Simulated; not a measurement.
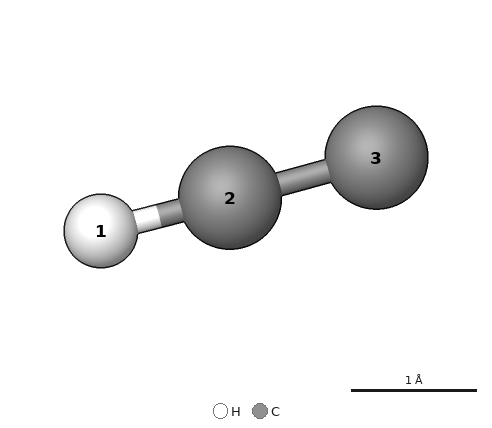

Figure made from data computed with an electronic-structure code.

The atoms are numbered. State: neutral, doublet. Geometry: a fixed input geometry, not necessarily a minimum.

List the bonds and their lengths.

```csv
bond,length (Å)
H1–C2,1.068
C2–C3,1.219
```
